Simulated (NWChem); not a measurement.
# KOH (SMILES [OH][K]) at 6 levels

Aim: a comparison of 6 runs (HF/STO-3G, HF/3-21G, B3LYP/6-31G*, BHLYP/def2-TZVPPD, M06-2X/def2-TZVPPD, PBE0/def2-TZVPPD) of KOH. 

Program for the calculation: NWChem 7.3.0.

## 1. The structure to begin with

KOH: 3 atoms, total charge 0, spin state singlet. SMILES: `[OH][K]`. The shape is that of a PBE0-D4/def2-TZVP optimisation.

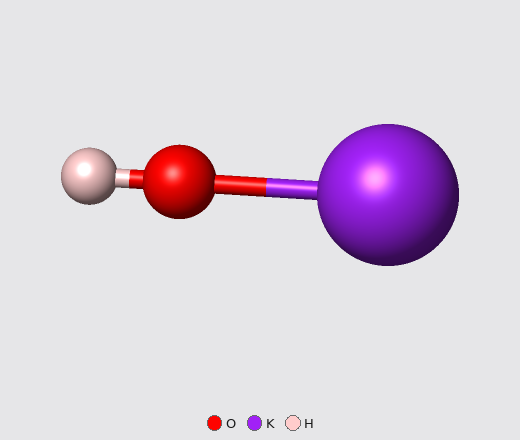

The structure, seen from a chosen angle (oxygen red, potassium purple, hydrogen pink).

## 2. Energy and gradient at HF/STO-3G (run 1)

The input, hko.nw:

```
start hko
title "HKO gradient"
memory 2200 mb

geometry units angstrom noautosym nocenter noautoz
  O     -0.368800     0.046800    -0.196900
  K      1.559600    -0.315600     0.819400
  H     -1.201800     0.204000    -0.635700
end

basis spherical bse
  O library STO-3G
  K library STO-3G
  H library STO-3G
end

scf
  nopen 0
  rhf
  thresh 1e-08
  maxiter 80
  print medium
end

task scf gradient
```

Run with:

```bash
$ nwchem hko.nw > hko.out
```

The program printed:

```text
[...]
  functions       =    19
[...]
  wavefunction    = RHF
[...]
         Total SCF energy =   -667.394186391263
      One-electron energy =  -1011.959083046010
      Two-electron energy =    300.552120574951
 Nuclear repulsion energy =     44.012776079796
        Time for solution =      0.6s
[...]
                         RHF ENERGY GRADIENTS
    atom               coordinates                        gradient
                 x          y          z           x          y          z
   1 O      -0.696931   0.088439  -0.372087   -0.050775   0.009611  -0.026738
   2 K       2.947217  -0.596398   1.548441    0.013659  -0.002579   0.007195
   3 H      -2.271073   0.385504  -1.201299    0.037115  -0.007032   0.019543
[...]
```

Run time: 1.4 s. Hardware: 1 thread of Intel Xeon Platinum 8375C at 2.90GHz (Ice Lake), shared host; peak memory 0.1 GiB.

## 3. Energy and gradient at HF/3-21G (run 2)

The input, run.py:

```python
from ase import Atoms
from ase.calculators.nwchem import NWChem

mol = Atoms(['O', 'K', 'H'], positions=[
    [-0.368800, 0.046800, -0.196900],
    [1.559600, -0.315600, 0.819400],
    [-1.201800, 0.204000, -0.635700],
])

calc = NWChem(
    label='nw',
    theory='scf',
    memory='2200 mb',
    basis='3-21G',
    basispar='spherical bse',
    scf={'nopen': '0', 'rhf': None, 'thresh': '1e-08', 'maxiter': '80'},
)
mol.calc = calc

forces = mol.get_forces()
print(f"energy = {mol.get_potential_energy():.6f} eV")
print("forces (eV/A):")
for s, f in zip(mol.symbols, forces):
    print(f"{s:2s} {f[0]:10.5f} {f[1]:10.5f} {f[2]:10.5f}")
print("dipole (e A):", mol.get_dipole_moment().round(4))
```

Run with:

```bash
$ export ASE_NWCHEM_COMMAND="nwchem PREFIX.nwi > PREFIX.nwo"
$ python run.py
```

The program printed:

```text
energy = -18262.587463 eV
forces (eV/A):
O     0.54559   -0.10248    0.28755
K     0.17674   -0.03342    0.09307
H    -0.72233    0.13591   -0.38063
dipole (e A): [ 1.3403 -0.2517  0.7064]
```

The calculator wrote nw.nwi:

```
title "nw"

permanent_dir nw

scratch_dir nw

start nw

geometry units angstrom nocenter noautosym noautoz
  O  -3.6880000000000002e-01 4.6800000000000001e-02 -1.9689999999999999e-01
  K  1.5596000000000001e+00 -3.1559999999999999e-01 8.1940000000000002e-01
  H  -1.2018000000000000e+00 2.0399999999999999e-01 -6.3570000000000004e-01
end

memory 2200 mb

basis spherical bse noprint
   * library 3-21G
end

scf
  nopen 0
  rhf
  thresh 1e-08
  maxiter 80
end

task scf gradient
```

nw.nwo:

```text
Northwest Computational Chemistry Package (NWChem) 7.3.0
             --------------------------------------------------------

           Job information
           ---------------

    nwchem branch   = 7.3.0
    use scalapack   = T
    input           = nw.nwi
    prefix          = nw.
    data base       = nw/nw.db
    status          = startup
    nproc           =        1

           Memory information
           ------------------

    heap     =     72089598 doubles =      550.0 Mbytes
    stack    =     72089595 doubles =      550.0 Mbytes
    global   =    144179200 doubles =     1100.0 Mbytes (distinct from heap & stack)
    total    =    288358393 doubles =     2200.0 Mbytes
    verify   = yes
    hardfail = no

           Directory information
           ---------------------

  0 permanent = nw
  0 scratch   = nw

                                NWChem Input Module
                                -------------------

                                        nw
                                        --

[... 93 lines left out ...]
 Total energy =    -670.890483
[... 1 line left out ...]
 2-e energy   =     296.003611
[... 8 lines left out ...]
 Convergence threshold     :          1.000E-08
[... 14 lines left out ...]
       Final RHF  results
[... 3 lines left out ...]
      One-electron energy =  -1015.021537370312
[... 1 line left out ...]
 Nuclear repulsion energy =     44.012776079796
[... 32 lines left out ...]
                       ROHF Final Molecular Orbital Analysis
[... 179 lines left out ...]
     L   x y z        total         open         nuclear
     -   - - -        -----         ----         -------
     0   0 0 0     -0.000000      0.000000     28.000000

     1   1 0 0      2.532779      0.000000     48.150596
[... 8 lines of this table left out ...]
     2   0 0 2    -10.989174      0.000000     48.106458

                              NWChem Gradients Module
                              -----------------------

                                        nw

  wavefunction    =   RHF

                         RHF ENERGY GRADIENTS

    atom               coordinates                        gradient
                 x          y          z           x          y          z
   1 O      -0.696931   0.088439  -0.372087   -0.010610   0.001993  -0.005592
   2 K       2.947217  -0.596398   1.548441   -0.003437   0.000650  -0.001810
   3 H      -2.271073   0.385504  -1.201299    0.014047  -0.002643   0.007402

                 ----------------------------------------
                 |  Time  |  1-e(secs)   |  2-e(secs)   |
                 ----------------------------------------
                 |  CPU   |       0.00   |       0.16   |
                 ----------------------------------------
                 |  WALL  |       0.00   |       0.16   |
                 ----------------------------------------

 Task  times  cpu:        0.6s     wall:        0.6s
 Total times  cpu:        0.6s     wall:        0.6s
```

Wall time 1.7 s (1 thread of Intel Xeon Platinum 8375C at 2.90GHz (Ice Lake), shared host); peak memory 0.099 GiB.

## 4. Energy and forces at B3LYP/6-31G(d) (Cartesian functions) (run 3)

The input, hko.xyz:

```xyz
3

O     -0.368800     0.046800    -0.196900
K      1.559600    -0.315600     0.819400
H     -1.201800     0.204000    -0.635700
```

The input, run.py:

```python
from ase.io import read
from ase.calculators.nwchem import NWChem

molecule = read('hko.xyz')

calc = NWChem(
    label='hko',
    theory='dft',
    memory='2200 mb',
    basis='6-31G*',
    dft={'xc': 'b3lyp', 'mult': '1', 'grid': 'xfine', 'convergence': 'energy 1e-08', 'iterations': '100', 'mulliken': None},
)
molecule.calc = calc

forces = molecule.get_forces()
print(f"energy = {molecule.get_potential_energy():.6f} eV")
print("forces (eV/A):")
for s, f in zip(molecule.symbols, forces):
    print(f"{s:2s} {f[0]:10.5f} {f[1]:10.5f} {f[2]:10.5f}")
print("dipole (e A):", molecule.get_dipole_moment().round(4))
```

Run with:

```bash
$ export ASE_NWCHEM_COMMAND="nwchem PREFIX.nwi > PREFIX.nwo"
$ python run.py
```

The program printed:

```text
energy = -18387.081233 eV
forces (eV/A):
O     0.26703   -0.05065    0.14028
K     0.18867   -0.03543    0.09950
H    -0.45570    0.08613   -0.23978
dipole (e A): [ 1.145  -0.2153  0.6032]
```

The calculator wrote hko.nwi:

```
title "hko"

permanent_dir hko

scratch_dir hko

start hko

geometry units angstrom nocenter noautosym noautoz
  O  -3.6880000000000002e-01 4.6800000000000001e-02 -1.9689999999999999e-01
  K  1.5596000000000001e+00 -3.1559999999999999e-01 8.1940000000000002e-01
  H  -1.2018000000000000e+00 2.0399999999999999e-01 -6.3570000000000004e-01
end

memory 2200 mb

basis noprint
   * library 6-31G*
end

dft
  xc b3lyp
  mult 1
  grid xfine
  convergence energy 1e-08
  iterations 100
  mulliken
end

task dft gradient
```

hko.nwo:

```text
Northwest Computational Chemistry Package (NWChem) 7.3.0
             --------------------------------------------------------

           Job information
           ---------------

    nwchem branch   = 7.3.0
    use scalapack   = T
    input           = hko.nwi
    prefix          = hko.
    data base       = hko/hko.db
    status          = startup
    nproc           =        1

           Memory information
           ------------------

    heap     =     72089598 doubles =      550.0 Mbytes
    stack    =     72089595 doubles =      550.0 Mbytes
    global   =    144179200 doubles =     1100.0 Mbytes (distinct from heap & stack)
    total    =    288358393 doubles =     2200.0 Mbytes
    verify   = yes
    hardfail = no

           Directory information
           ---------------------

  0 permanent = hko
  0 scratch   = hko

                                NWChem Input Module
                                -------------------

                                        hko
                                        ---

[... 75 lines left out ...]
  convergence criterion.
[... 17 lines left out ...]
          Convergence on gradient requested:  5.00D-04
[... 26 lines left out ...]
          Convergence aids based upon iterative change in
[... 28 lines left out ...]
 1-e energy   =   -1014.652950
[... 59 lines left out ...]
         Total DFT energy =     -675.712777622390
[... 2 lines left out ...]
    Exchange-Corr. energy =      -42.554718460727
[... 353 lines left out ...]
          Convergence on energy requested:  1.00D-08
[... 24 lines left out ...]
          Spatial weights used:  Erf1
[... 4 lines left out ...]
          total energy or number of iterations.
[... 18 lines left out ...]
                            NWChem DFT Gradient Module
                            --------------------------

                                        hko

  charge          =   0.00
  wavefunction    = closed shell

                         DFT ENERGY GRADIENTS

    atom               coordinates                        gradient
                 x          y          z           x          y          z
   1 O      -0.696931   0.088439  -0.372087   -0.005193   0.000985  -0.002728
   2 K       2.947217  -0.596398   1.548441   -0.003669   0.000689  -0.001935
   3 H      -2.271073   0.385504  -1.201299    0.008862  -0.001675   0.004663

                 ----------------------------------------
                 |  Time  |  1-e(secs)   |  2-e(secs)   |
                 ----------------------------------------
                 |  CPU   |       0.00   |       1.25   |
                 ----------------------------------------
                 |  WALL  |       0.00   |       1.25   |
                 ----------------------------------------

 Task  times  cpu:       25.7s     wall:       25.7s
 Total times  cpu:       25.7s     wall:       25.7s
```

Run time: 27 s. Hardware: 1 thread of Intel Xeon Platinum 8375C at 2.90GHz (Ice Lake), shared host; peak memory 0.12 GiB.

Runs 4 to 5 aren't shown in full; the table further down has their settings and results.

## 5. Energy and gradient at PBE0/def2-TZVPPD (run 6)

The input, run.py:

```python
from ase import Atoms
from ase.calculators.nwchem import NWChem

mol = Atoms(['O', 'K', 'H'], positions=[
    [-0.368800, 0.046800, -0.196900],
    [1.559600, -0.315600, 0.819400],
    [-1.201800, 0.204000, -0.635700],
])

calc = NWChem(
    label='work',
    theory='dft',
    memory='2200 mb',
    basis='def2-TZVPPD',
    basispar='spherical bse',
    dft={'xc': 'pbe0', 'mult': '1', 'grid': 'fine', 'convergence': 'energy 1e-08', 'iterations': '100', 'mulliken': None},
)
mol.calc = calc

forces = mol.get_forces()
print("Total energy (eV):", round(mol.get_potential_energy(), 6))
print("forces (eV/A):")
for s, f in zip(mol.symbols, forces):
    print(f"{s:2s} {f[0]:10.5f} {f[1]:10.5f} {f[2]:10.5f}")
print("dipole (e A):", mol.get_dipole_moment().round(4))
```

Run with:

```bash
$ export ASE_NWCHEM_COMMAND="nwchem PREFIX.nwi > PREFIX.nwo"
$ python run.py
```

The program printed:

```text
Total energy (eV): -18382.640373
forces (eV/A):
O    -0.16604    0.03162   -0.08757
K     0.09421   -0.01779    0.04962
H     0.07189   -0.01383    0.03790
dipole (e A): [ 1.3367 -0.2511  0.7045]
```

The calculator wrote work.nwi:

```
title "work"

permanent_dir work

scratch_dir work

start work

geometry units angstrom nocenter noautosym noautoz
  O  -3.6880000000000002e-01 4.6800000000000001e-02 -1.9689999999999999e-01
  K  1.5596000000000001e+00 -3.1559999999999999e-01 8.1940000000000002e-01
  H  -1.2018000000000000e+00 2.0399999999999999e-01 -6.3570000000000004e-01
end

memory 2200 mb

basis spherical bse noprint
   * library def2-TZVPPD
end

dft
  xc pbe0
  mult 1
  grid fine
  convergence energy 1e-08
  iterations 100
  mulliken
end

task dft gradient
```

work.nwo:

```text
Northwest Computational Chemistry Package (NWChem) 7.3.0
             --------------------------------------------------------

           Job information
           ---------------

    nwchem branch   = 7.3.0
    use scalapack   = T
    input           = work.nwi
    prefix          = work.
    data base       = work/work.db
    status          = startup
    nproc           =        1

           Memory information
           ------------------

    heap     =     72089596 doubles =      550.0 Mbytes
    stack    =     72089601 doubles =      550.0 Mbytes
    global   =    144179200 doubles =     1100.0 Mbytes (distinct from heap & stack)
    total    =    288358397 doubles =     2200.0 Mbytes
    verify   = yes
    hardfail = no

           Directory information
           ---------------------

  0 permanent = work
  0 scratch   = work

                                NWChem Input Module
                                -------------------

                                       work
                                       ----

[... 75 lines left out ...]
  convergence criterion.
[... 17 lines left out ...]
          Convergence on gradient requested:  5.00D-04
[... 25 lines left out ...]
          Convergence aids based upon iterative change in
[... 28 lines left out ...]
 1-e energy   =   -1014.714971
[... 39 lines left out ...]
         Total DFT energy =     -675.549579016539
[... 2 lines left out ...]
    Exchange-Corr. energy =      -42.265539257922
[... 725 lines left out ...]
          Convergence on energy requested:  1.00D-08
[... 23 lines left out ...]
          Spatial weights used:  Erf1
[... 4 lines left out ...]
          total energy or number of iterations.
[... 18 lines left out ...]
                            NWChem DFT Gradient Module
                            --------------------------

                                       work

  charge          =   0.00
  wavefunction    = closed shell

                         DFT ENERGY GRADIENTS

    atom               coordinates                        gradient
                 x          y          z           x          y          z
   1 O      -0.696931   0.088439  -0.372087    0.003229  -0.000615   0.001703
   2 K       2.947217  -0.596398   1.548441   -0.001832   0.000346  -0.000965
   3 H      -2.271073   0.385504  -1.201299   -0.001398   0.000269  -0.000737

                 ----------------------------------------
                 |  Time  |  1-e(secs)   |  2-e(secs)   |
                 ----------------------------------------
                 |  CPU   |       0.01   |       6.90   |
                 ----------------------------------------
                 |  WALL  |       0.01   |       6.90   |
                 ----------------------------------------

 Task  times  cpu:       50.1s     wall:       50.1s
 Total times  cpu:       50.1s     wall:       50.1s
```

Run time: 51 s. Hardware: 1 thread of Intel Xeon Platinum 8375C at 2.90GHz (Ice Lake), shared host; peak memory 0.12 GiB.

## 6. The series

```csv
run,level,Cartesian functions,iteration cap,energy (Eh),dipole moment (D),HOMO energy (eV),LUMO energy (eV),wall time
1,HF/STO-3G,no,80,-667.394186,6.83,-2.97,4.72,1.4 s
2,HF/3-21G,no,80,-671.137716,7.38,-6.89,-0.06,1.7 s
3,B3LYP/6-31G* (Cartesian functions),yes,100,-675.712778,6.30,-3.78,-1.32,27 s
4,BHLYP/def2-TZVPPD,no,100,-675.771735,7.43,-6.44,-0.70,23 s
5,M06-2X/def2-TZVPPD,no,100,-675.764421,7.40,–,–,53 s
6,PBE0/def2-TZVPPD,no,100,-675.549579,7.36,-4.95,-0.89,51 s
```

## 7. Results

| quantity | value |
| --- | --- |
| run 6: total energy | -675.54958 Eh |
| run 6: dipole moment | 7.36 D |
| run 6: HOMO energy | -4.95 eV |
| run 6: LUMO energy | -0.89 eV |
| run 6: HOMO–LUMO gap | 4.07 eV |
| run 6: largest force on an atom | 0.190 eV/Å |

The dipole moment (its size) runs from 6.30 D (B3LYP/6-31G*) to 7.43 D (BHLYP/def2-TZVPPD). The two ends differ in method and basis. Over runs 1, 2, 3, 4, 6 the HOMO–LUMO gap runs from 2.46 eV (B3LYP/6-31G*) to 7.69 eV (HF/STO-3G). Totals of different functionals can't be ranked against each other. In run 1 the basis is minimal, so the values are rough. All runs together took 2.6 min, the longest 53 s.
